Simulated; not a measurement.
## Geometry relaxation of CH13FO3Si4

- system: CH13FO3Si4
- method: RKS PBE-D4/def2-mTZVP

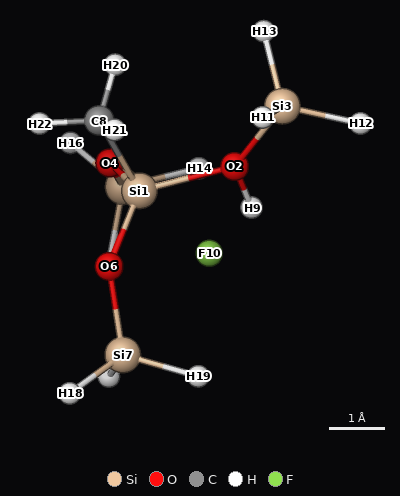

Fig. 1: The starting structure (ball-and-stick view, seen at an oblique angle; atoms are numbered from 1 in the order of the input). Bond lengths as drawn: C–H 1.09 Å, C–Si 1.87 Å, H–O 1.05 Å, H–Si 1.48 to 1.49 Å and O–Si 1.63 to 1.84 Å.

## Outcome

```json
{"quantity": "outcome", "value": "refused by the program"}
{"quantity": "hardware", "value": "5 CPU threads and a GPU, shared host"}
```

## What went wrong

The program refused the input: “invalid value for `relax.escape_saddle`: a Gaussian basis doesn't support `true`; leave it out, and run phonons on the result”

## Input
```yaml
crystal:
  periodic: [false, false, false]
  atoms:
    - {symbol: Si, position_ang: [-0.049776, 0.162112, 0.426411]}
    - {symbol: O, position_ang: [1.145179, -0.723233, -0.650314]}
    - {symbol: Si, position_ang: [2.712153, -1.333977, -0.614195]}
    - {symbol: O, position_ang: [-0.227476, 1.752828, 0.130134]}
    - {symbol: Si, position_ang: [-0.949843, 2.661964, -1.039187]}
    - {symbol: O, position_ang: [-1.287158, -0.730295, 0.993087]}
    - {symbol: Si, position_ang: [-2.661378, -1.382146, 0.358347]}
    - {symbol: C, position_ang: [1.094877, 0.185778, 1.898716]}
    - {symbol: H, position_ang: [0.428269, -0.681490, -1.415383]}
    - {symbol: F, position_ang: [-0.816911, -0.138184, -1.377323]}
    - {symbol: H, position_ang: [2.787313, -2.362451, 0.444069]}
    - {symbol: H, position_ang: [2.938191, -1.917220, -1.954292]}
    - {symbol: H, position_ang: [3.644660, -0.219543, -0.345244]}
    - {symbol: H, position_ang: [-0.227045, 2.538929, -2.330154]}
    - {symbol: H, position_ang: [-2.377026, 2.300871, -1.215641]}
    - {symbol: H, position_ang: [-0.860113, 4.071409, -0.578491]}
    - {symbol: H, position_ang: [-3.500702, -0.359182, -0.310006]}
    - {symbol: H, position_ang: [-3.414131, -1.951566, 1.505657]}
    - {symbol: H, position_ang: [-2.340041, -2.479626, -0.588649]}
    - {symbol: H, position_ang: [2.018270, 0.735254, 1.695438]}
    - {symbol: H, position_ang: [1.348734, -0.821569, 2.239696]}
    - {symbol: H, position_ang: [0.593854, 0.691536, 2.727124]}
basis:
  gaussian: {orbitals: def2-mTZVP}
hamiltonian: {xc: pbe, dispersion: d4}
relax: {f_tol: 0.01, max_steps: 60, escape_saddle: true}
```

Launched with:
```bash
dft run in.yaml --threads 5 --pin off --events-out ev --progress --plain --max-ram 66560MiB --backend cuda --devices 0, --max-vram 37GiB
```

## What the program printed
```
Error: invalid value for `relax.escape_saddle`: a Gaussian basis doesn't support `true`; leave it out, and run phonons on the result
```

The PBE-D4/def2-mTZVP relaxation behind this (22 atoms in its input) lasted 0.05 s of wall time on one NVIDIA H100 GPU, with 5 threads of AMD EPYC 7R13. The machine and GPU were shared, so the time is rough. The program was a development build.
